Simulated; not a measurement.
## Geometry relaxation, with input and output: Ga4As4CO

The run: geometry relaxation of Ga4As4CO (slab, 10 atoms in the cell). Method and program: DFT PBE+D3(BJ), scalar-relativistic, plane waves, PAW, PAW set soft_1.

The input holds or restrains some coordinates. Forces given for the steps count only the free coordinates.

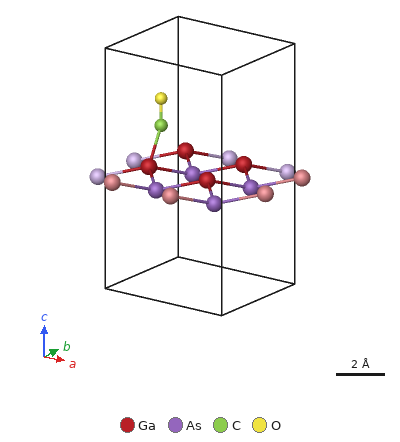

Figure 1. The starting structure (ball-and-stick view of the cell of the calculation, with the vacuum cut short, seen slightly off an axis; neighbours outside the cell are drawn fainter). An atom can appear more than once, as a periodic image.

Input:
```yaml
crystal:
  lattice:
    - [8.0483015689, 0.0, 0.0]
    - [-4.0241507844, 6.9700336159, 0.0]
    - [0.0, 0.0, 17.2376032101]
  atoms:
    - { symbol: Ga, position: [0.1666666667, 0.3333333333, 0.2661392744] }
    - { symbol: Ga, position: [0.1666666667, 0.8333333333, 0.2661392744] }
    - { symbol: Ga, position: [0.6666666667, 0.3333333333, 0.2661392744] }
    - { symbol: Ga, position: [0.6666666667, 0.8333333333, 0.2661392744] }
    - { symbol: As, position: [0.3333333333, 0.1666666667, 0.2320508223] }
    - { symbol: As, position: [0.3333333333, 0.6666666667, 0.2320508223] }
    - { symbol: As, position: [0.8333333333, 0.1666666667, 0.2320508223] }
    - { symbol: As, position: [0.8333333333, 0.6666666667, 0.2320508223] }
    - { symbol: C, position: [0.1666666667, 0.5, 0.355478841] }
    - { symbol: O, position: [0.1666666667, 0.5, 0.4221934524] }
basis:
  ecutwfc: 420
kpoints:
  mp_grid: { grid: [6, 6, 1] }
hamiltonian:
  xc: pbe
  pseudopotentials: { kind: paw, paw: { folder: soft_1 } }
  dispersion: d3bj
scf:
  occupations: { method: gaussian, width: 0.05 }
output:
  forces: true
  eigenvalues: true
relax:
  adjacent_minimum: "off"
  f_tol: 0.025
  max_steps: 30
  constraints: [{ sites: [] }, { sites: [8, 9], fix: xy }]
efield:
  axis: 3
  dipole_correction: true
  ramp_width: 0.04
```

Hardware: 2 threads of Arm Neoverse N1, 98 GiB of memory available, shared host.

Run as:
```bash
dft run input.yaml --threads 2 --pin off --max-ram 6144MiB --backend cpu --events-out ev --progress --plain --runs-dir out
```

The program's output:
```
Error: invalid value for `relax.constraints`: `sites: []` names no atom of the resolved cell
```

Outcome:

| quantity | value |
| --- | --- |
| outcome | refused by the program |

Diagnosis:

The program refused the input: “invalid value for `relax.constraints`: `sites: []` names no atom of the resolved cell”

Time and hardware: the PBE+D3(BJ) relaxation behind this (10 atoms in its input) lasted 0.1 s of wall time on 2 threads of Arm Neoverse N1. The machine was shared, and the program was a development build.
